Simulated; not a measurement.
## Geometry relaxation of Si₃PH₉ClF (part 1 of 2)

The run: geometry relaxation of Si₃PH₉ClF. Method and program: RKS BHLYP-D4/6-31G*.

The input holds or restrains some coordinates. It belongs to a series of runs on one base structure; here: pulled along the bonds that form and break, towards end B.

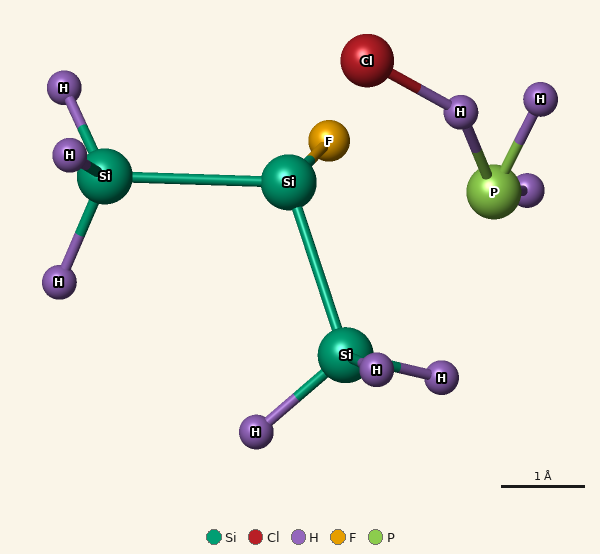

Fig. 1: The structure as given in the input (ball-and-stick view, seen at a tilt). Bond lengths as drawn: Cl–H 1.49 Å, F–Si 1.59 Å, H–P 1.42 to 1.55 Å, H–Si 1.46 Å and Si–Si 2.22 Å.

Input file:
```yaml
crystal:
  periodic: [false, false, false]
  atoms:
    - { symbol: Si, position_ang: [0.0, 0.0, 0.0] }
    - { symbol: Cl, position_ang: [0.0, 0.0, 2.48] }
    - { symbol: Si, position_ang: [2.0935, 0.0, -0.7393] }
    - { symbol: H, position_ang: [2.5508, -1.3762, -0.9079] }
    - { symbol: H, position_ang: [2.1573, 0.6939, -2.0222] }
    - { symbol: H, position_ang: [2.951, 0.6823, 0.2255] }
    - { symbol: Si, position_ang: [-1.0456, 1.8115, -0.7393] }
    - { symbol: H, position_ang: [-2.4302, 1.478, -1.0607] }
    - { symbol: H, position_ang: [-1.0215, 2.8436, 0.2931] }
    - { symbol: H, position_ang: [-0.3743, 2.3069, -1.9374] }
    - { symbol: F, position_ang: [-0.7489, -1.2974, -0.5295] }
    - { symbol: P, position_ang: [-2.3535, 0.0075, 0.782] }
    - { symbol: H, position_ang: [-3.1224, -0.8763, -0.0205] }
    - { symbol: H, position_ang: [-2.4045, -0.418, 2.1358] }
    - { symbol: H, position_ang: [-1.4142, 0.0045, 2.0145] }
basis:
  gaussian: { orbitals: "6-31G*" }
hamiltonian:
  xc: { name: BHLYP }
  dispersion: d4
relax:
  f_tol: 0.15
  max_steps: 25
  restrain:
    - { distance: [0, 11], at: 2.18, k: 30.0 }
    - { distance: [14, 1], at: 1.37, k: 30.0 }
    - { distance: [0, 1], at: 3.33, k: 30.0 }
    - { distance: [14, 11], at: 2.62, k: 30.0 }
```

Run as:
```bash
dft run input.yaml --threads 4 --pin off --max-ram 5120MiB --backend cpu --events-out ev --progress --plain --runs-dir out
```

Output:
```
The last accepted step is kept in [file] (removed where the run ends without a failure and the disk answers)
Engine: dft, aarch64-unknown-linux-gnu
Functional definition: BHLYP
  parameter a = 0.5
  exchange = (1 - a)*b88_x + a*exact_x
  correlation = lyp_c
1324 factors; integrals over basis functions are off by at most 6.9e-4 eV
mean field evaluation 1: about -48297.2636 eV, gradient 3.0e1 eV
mean field evaluation 2: about -48297.4936 eV, gradient 3.3e1 eV
mean field evaluation 4: about -48299.2482 eV, gradient 1.0e0 eV
mean field evaluation 8: about -48299.3436 eV, gradient 4.5e-2 eV
mean field evaluation 16: about -48299.3436 eV, gradient 3.4e-5 eV
mean field -48299.34363611 eV, -1774.9681401562 hartree, gradient 3.4e-5 eV, S^2 0.000000; 0 other end points of the search recorded, 0 dependent functions left out
the calculation of the forces begins
reference -48299.34385820 eV, -1774.9681483179 hartree; 46, 46 occupied and 82, 82 virtual orbitals, 1324 factors
relax step   1: F+E_penalty+E_count = -48300.10758109 eV  Δ(F+E_penalty+E_count) = +0.000e0 eV  max|allowed force component| = 4.148e0 eV/Å  E_restraint = 29.58505005 eV  max|allowed force component, restraints' pulls added| = 2.897e1 eV/Å  Δτ_max = 0.0000 Å  (29 SCF iters, accepted)
  distance Si 0 - P 11 = 2.4800 Å
  distance H 14 - Cl 1 = 1.4888 Å
  distance Si 0 - Cl 1 = 2.4800 Å
  distance H 14 - P 11 = 1.5496 Å
these checks for a lower state are left out or cut short: starts, cluster_reference, orbital_swaps, neighbouring_geometries, increment
1324 factors; integrals over basis functions are off by at most 7.8e-4 eV
mean field -48300.08185412 eV, -1774.9952691675 hartree, gradient 4.6e-5 eV, S^2 0.000000; 0 other end points of the search recorded, 0 dependent functions left out
[... from here on the field's lines of each further geometry are left out, up to the last ...]
relax step   2: F+E_penalty+E_count = -48300.82363026 eV  Δ(F+E_penalty+E_count) = -7.160e-1 eV  max|allowed force component| = 3.759e0 eV/Å  E_restraint = 14.05326462 eV  max|allowed force component, restraints' pulls added| = 1.952e1 eV/Å  Δτ_max = 0.1947 Å  (34 SCF iters, accepted)
relax step   3: F+E_penalty+E_count = -48301.10956303 eV  Δ(F+E_penalty+E_count) = -2.859e-1 eV  max|allowed force component| = 5.935e0 eV/Å  E_restraint = 5.29304515 eV  max|allowed force component, restraints' pulls added| = 1.122e1 eV/Å  Δτ_max = 0.1947 Å  (33 SCF iters, accepted)
relax step   4: F+E_penalty+E_count = -48301.92797846 eV  Δ(F+E_penalty+E_count) = -8.184e-1 eV  max|allowed force component| = 5.841e0 eV/Å  E_restraint = 1.27215936 eV  max|allowed force component, restraints' pulls added| = 4.987e0 eV/Å  Δτ_max = 0.1946 Å  (32 SCF iters, accepted)
relax step   5: F+E_penalty+E_count = -48303.31072100 eV  Δ(F+E_penalty+E_count) = -1.383e0 eV  max|allowed force component| = 3.436e0 eV/Å  E_restraint = 0.21218858 eV  max|allowed force component, restraints' pulls added| = 1.816e0 eV/Å  Δτ_max = 0.1919 Å  (32 SCF iters, accepted)
relax step   6: F+E_penalty+E_count = -48304.20591496 eV  Δ(F+E_penalty+E_count) = -8.952e-1 eV  max|allowed force component| = 1.521e0 eV/Å  E_restraint = 0.08835531 eV  max|allowed force component, restraints' pulls added| = 6.796e-1 eV/Å  Δτ_max = 0.1949 Å  (30 SCF iters, accepted)
relax step   7: F+E_penalty+E_count = -48304.69632792 eV  Δ(F+E_penalty+E_count) = -4.904e-1 eV  max|allowed force component| = 1.867e0 eV/Å  E_restraint = 0.05937681 eV  max|allowed force component, restraints' pulls added| = 9.861e-1 eV/Å  Δτ_max = 0.1980 Å  (30 SCF iters, accepted)
relax step   8: F+E_penalty+E_count = -48305.01141662 eV  Δ(F+E_penalty+E_count) = -3.151e-1 eV  max|allowed force component| = 1.737e0 eV/Å  E_restraint = 0.05667843 eV  max|allowed force component, restraints' pulls added| = 6.217e-1 eV/Å  Δτ_max = 0.2000 Å  (29 SCF iters, accepted)
relax step   9: F+E_penalty+E_count = -48305.23064191 eV  Δ(F+E_penalty+E_count) = -2.192e-1 eV  max|allowed force component| = 1.772e0 eV/Å  E_restraint = 0.05431890 eV  max|allowed force component, restraints' pulls added| = 7.303e-1 eV/Å  Δτ_max = 0.1929 Å  (29 SCF iters, accepted)
relax step  10: F+E_penalty+E_count = -48305.39400407 eV  Δ(F+E_penalty+E_count) = -1.634e-1 eV  max|allowed force component| = 1.557e0 eV/Å  E_restraint = 0.05577282 eV  max|allowed force component, restraints' pulls added| = 5.313e-1 eV/Å  Δτ_max = 0.1952 Å  (29 SCF iters, accepted)
relax step  11: F+E_penalty+E_count = -48305.52388417 eV  Δ(F+E_penalty+E_count) = -1.299e-1 eV  max|allowed force component| = 1.538e0 eV/Å  E_restraint = 0.04997361 eV  max|allowed force component, restraints' pulls added| = 5.171e-1 eV/Å  Δτ_max = 0.1927 Å  (28 SCF iters, accepted)
relax step  12: F+E_penalty+E_count = -48305.62973624 eV  Δ(F+E_penalty+E_count) = -1.059e-1 eV  max|allowed force component| = 1.334e0 eV/Å  E_restraint = 0.05227357 eV  max|allowed force component, restraints' pulls added| = 5.950e-1 eV/Å  Δτ_max = 0.1936 Å  (28 SCF iters, accepted)
relax step  13: F+E_penalty+E_count = -48305.70474938 eV  Δ(F+E_penalty+E_count) = -7.501e-2 eV  max|allowed force component| = 1.334e0 eV/Å  E_restraint = 0.05007584 eV  max|allowed force component, restraints' pulls added| = 4.127e-1 eV/Å  Δτ_max = 0.1929 Å  (28 SCF iters, accepted)
relax step  14: F+E_penalty+E_count = -48305.77218955 eV  Δ(F+E_penalty+E_count) = -6.744e-2 eV  max|allowed force component| = 1.279e0 eV/Å  E_restraint = 0.04569666 eV  max|allowed force component, restraints' pulls added| = 2.853e-1 eV/Å  Δτ_max = 0.2000 Å  (28 SCF iters, accepted)
relax step  15: F+E_penalty+E_count = -48305.84620454 eV  Δ(F+E_penalty+E_count) = -7.401e-2 eV  max|allowed force component| = 1.382e0 eV/Å  E_restraint = 0.05644461 eV  max|allowed force component, restraints' pulls added| = 4.372e-1 eV/Å  Δτ_max = 0.1956 Å  (29 SCF iters, accepted)
relax step  16: F+E_penalty+E_count = -48305.90551232 eV  Δ(F+E_penalty+E_count) = -5.931e-2 eV  max|allowed force component| = 1.340e0 eV/Å  E_restraint = 0.05518469 eV  max|allowed force component, restraints' pulls added| = 4.298e-1 eV/Å  Δτ_max = 0.1988 Å  (29 SCF iters, accepted)
relax step  17: F+E_penalty+E_count = -48305.94572704 eV  Δ(F+E_penalty+E_count) = -4.021e-2 eV  max|allowed force component| = 1.454e0 eV/Å  E_restraint = 0.04447480 eV  max|allowed force component, restraints' pulls added| = 3.390e-1 eV/Å  Δτ_max = 0.1952 Å  (28 SCF iters, accepted)
relax step  18: F+E_penalty+E_count = -48306.00242250 eV  Δ(F+E_penalty+E_count) = -5.670e-2 eV  max|allowed force component| = 1.246e0 eV/Å  E_restraint = 0.05261231 eV  max|allowed force component, restraints' pulls added| = 4.970e-1 eV/Å  Δτ_max = 0.1943 Å  (29 SCF iters, accepted)
relax step  19: F+E_penalty+E_count = -48306.04086579 eV  Δ(F+E_penalty+E_count) = -3.844e-2 eV  max|allowed force component| = 1.113e0 eV/Å  E_restraint = 0.04579503 eV  max|allowed force component, restraints' pulls added| = 2.150e-1 eV/Å  Δτ_max = 0.1954 Å  (29 SCF iters, accepted)
relax step  20: F+E_penalty+E_count = -48306.06855228 eV  Δ(F+E_penalty+E_count) = -2.769e-2 eV  max|allowed force component| = 1.139e0 eV/Å  E_restraint = 0.04013573 eV  max|allowed force component, restraints' pulls added| = 9.265e-2 eV/Å  Δτ_max = 0.1994 Å  (28 SCF iters, accepted)
relax step  21: F+E_penalty+E_count = -48306.06494586 eV  Δ(F+E_penalty+E_count) = +3.606e-3 eV  max|allowed force component| = 1.243e0 eV/Å  E_restraint = 0.03256098 eV  max|allowed force component, restraints' pulls added| = 4.458e-1 eV/Å  Δτ_max = 0.1950 Å  (29 SCF iters, accepted)
relax step  22: F+E_penalty+E_count = -48306.09693322 eV  Δ(F+E_penalty+E_count) = -3.199e-2 eV  max|allowed force component| = 1.077e0 eV/Å  E_restraint = 0.03860229 eV  max|allowed force component, restraints' pulls added| = 8.097e-2 eV/Å  Δτ_max = 0.2000 Å  (27 SCF iters, accepted)
relax step  23: F+E_penalty+E_count = -48306.07892976 eV  Δ(F+E_penalty+E_count) = +1.800e-2 eV  max|allowed force component| = 1.165e0 eV/Å  E_restraint = 0.02538258 eV  max|allowed force component, restraints' pulls added| = 6.787e-1 eV/Å  Δτ_max = 0.1818 Å  (28 SCF iters, rejected (line search))
the calculation of the forces begins
reference -48305.39227530 eV, -1775.1904235466 hartree; 46, 46 occupied and 82, 82 virtual orbitals, 1324 factors
relax step  24: F+E_penalty+E_count = -48306.10308119 eV  Δ(F+E_penalty+E_count) = -6.148e-3 eV  max|allowed force component| = 1.047e0 eV/Å  E_restraint = 0.03805212 eV  max|allowed force component, restraints' pulls added| = 1.062e-1 eV/Å  Δτ_max = 0.0888 Å  (29 SCF iters, accepted)
  distance Si 0 - P 11 = 2.2069 Å
  distance H 14 - Cl 1 = 1.3297 Å
  distance Si 0 - Cl 1 = 3.3437 Å
  distance H 14 - P 11 = 2.6190 Å
1324 factors; integrals over basis functions are off by at most 7.0e-4 eV
mean field evaluation 192: about -48305.3921 eV, gradient 1.9e-3 eV
```

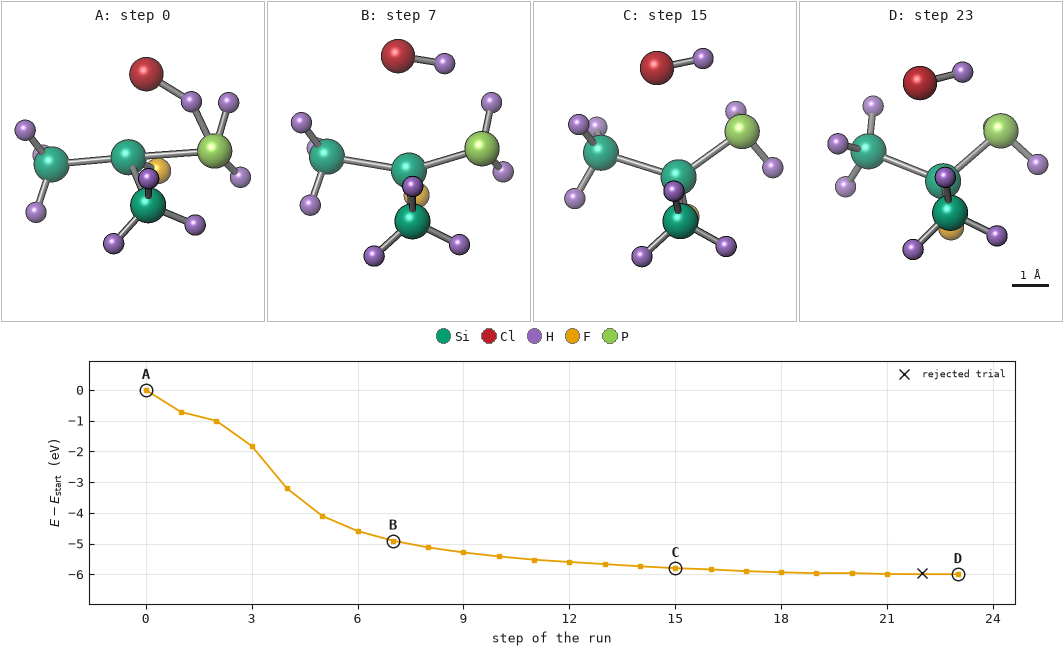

Fig. 2: Frames of the restrained relaxation (ball-and-stick view, seen at a tilt) above the curves, on which the letters mark them (the first geometry is step 0 here and step 1 in the log).

Timing: a run of the BHLYP-D4/6-31G* relaxation behind this (15 atoms in its input) took 1.7 min on 4 threads of Arm Neoverse V1, with a peak memory of 0.39 GiB. The host was shared, so the time is rough. The program was a development build.
